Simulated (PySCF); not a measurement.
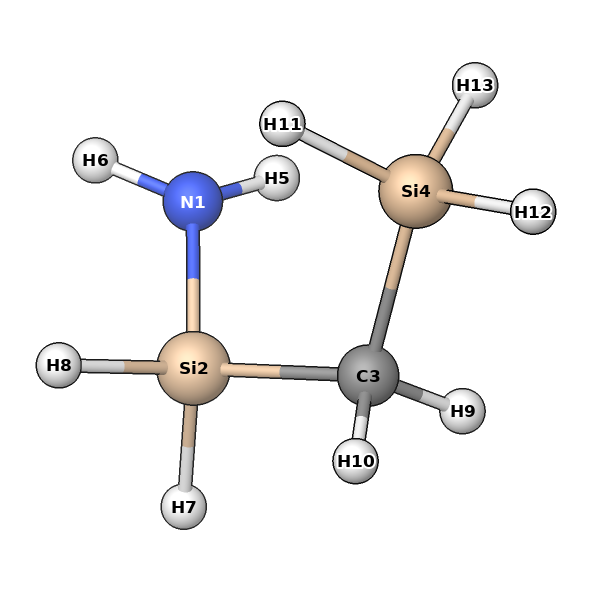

Computed geometry: PBE0-D3(BJ)/def2-SVP optimisation. No frequency run is at hand to confirm it as a minimum. Method: B3LYP/pcJ-1 indirect spin-spin coupling, non-relativistic, gas phase (PySCF 2.14.0). Isotopes: 13C, 1H, 15N, 29Si.

Give the spin–spin coupling constants of these pairs, with the number of bonds between them: Si2/H7, Si4/H12, N1/H8, Si2/H5, Si2/H9, Si2/H11, Si4/H8.

```
    pair  bonds apart  J (Hz)
 Si2, H7            1  −211.6
Si4, H12            1  −201.9
  N1, H8            2    −7.6
 Si2, H5            2    −1.5
 Si2, H9            2     8.1
Si2, H11            3    −3.0
 Si4, H8            3    −0.6
```

Run time: the B3LYP/pcJ-1 indirect spin-spin coupling run behind this (13 atoms in its input) needed 30 s (wall time) on one thread (processor not recorded).
